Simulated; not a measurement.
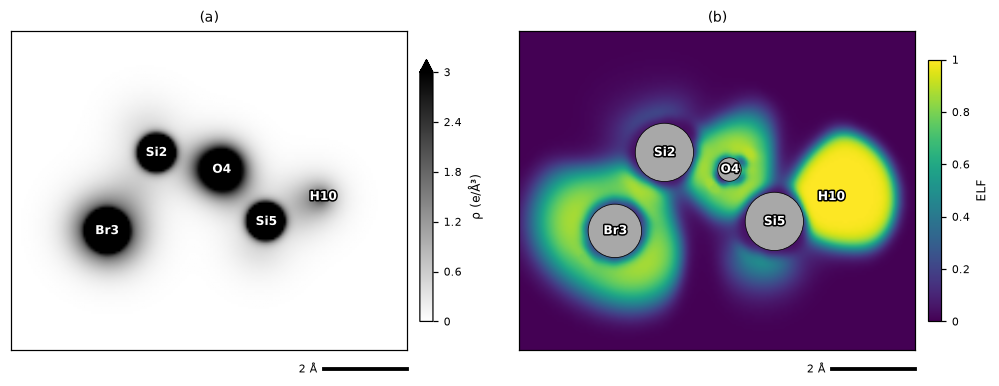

Figure 1: BrH₅O₂Si₂. (a) total electron density; (b) ELF on the plane of atoms Si2, O4 and Si5. Grey discs cover the atomic cores in the ELF map.

Geometry: PBE0-D4/def2-TZVP.

Level of theory: RKS PBE0-D4/def2-TZVPP.

```xyz
10

O    -0.3076    0.0065    2.4574
Si   -0.8656    0.3338    0.9687
Br   -0.4111    2.4494    0.4390
O    -0.1968   -0.6045   -0.1640
Si    0.6991   -0.6383   -1.5433
H     0.5914    0.2492    2.6851
H    -2.3197    0.1388    1.0087
H     2.0671   -0.1311   -1.2695
H     0.0585    0.1947   -2.5902
H     0.7679   -2.0497   -1.9889
```

### Describe what can be read from this map.

Atoms in the plane: Si, Br, O and H.
Si–O (1.62 Å): the density is about 1.2 e/Å³ at the midpoint; the ELF peaks at about 0.85 between the atoms, as expected for a short, strongly polar bond.
Si–Br (2.23 Å): the density is about 0.78 e/Å³ at the midpoint; the ELF peaks at about 0.85 between the atoms: a polar covalent bond.
Si–H (1.48 Å): ρ is about 0.83 e/Å³ halfway; the ELF climbs to about 1 towards the hydrogen, as it does in any bond to H.
The ELF also peaks beside Br3 and O4, away from the bonds: lone-pair regions.

Cost: a run of the PBE0-D4/def2-TZVPP single point behind this (10 atoms in its input) took 3.6 s on 4 threads of AMD EPYC 7B13. The command was `dft run in.yaml --threads 4 --pin off --events-out ev --progress --plain --max-ram 10444MiB`. The host was shared with other jobs. The program was a development build.
